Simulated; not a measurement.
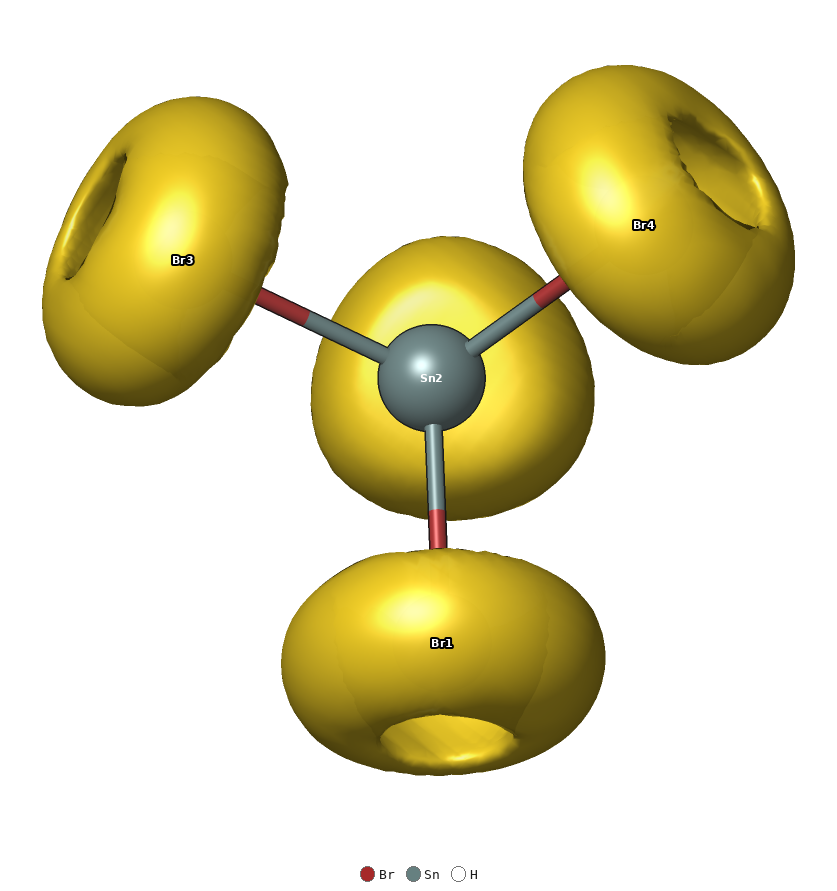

Br3HSn (SMILES [Br][SnH]([Br])[Br]). Isosurface of the electron localisation function at 0.8 (yellow), seen across its widest extent. Core shells and regions of very low density are left out.

Geometry: PBE0-D4/def2-TZVP; core potentials replace the inner electrons of Sn.

Level of theory: RKS PBE0-D4/def2-TZVPP.

The calculation's input:

```
crystal:
  periodic: [false, false, false]
  atoms:
    - {symbol: Br, position_ang: [-1.501817, 0.519248, 1.770709]}
    - {symbol: Sn, position_ang: [0.136059, 0.118925, -0.012346]}
    - {symbol: Br, position_ang: [1.188982, -2.060141, 0.394299]}
    - {symbol: Br, position_ang: [-1.072494, -0.003785, -2.144656]}
    - {symbol: H, position_ang: [1.299170, 1.352153, -0.049406]}
basis:
  gaussian: {orbitals: def2-TZVPP}
hamiltonian: {xc: pbe0, dispersion: d4}
output: {orbitals: {seedname: orbitals}}
```

Run with:

```sh
dft run in.yaml --threads 4 --pin off --events-out ev --progress --plain --max-ram 10444MiB
```

Where are the electrons localised?

The surface consists of one region around a hydrogen nucleus and three rings or bowls of non-bonding electrons around Br.

Values along some short contacts:
Sn–Br (2.45 Å): the ELF peaks at about 0.75 in the valence shell of Br, 1.0 Å from its nucleus, and drops to about 0.20 between the two atoms. Sn–H (1.70 Å): the ELF climbs to about 1 towards the hydrogen.

Timing: a run of the PBE0-D4/def2-TZVPP single point behind this (5 atoms in its input) took 14 s (wall time) on 4 threads of Intel Xeon at 2.5 GHz. The host was shared, so the time is rough. The program was a development build.
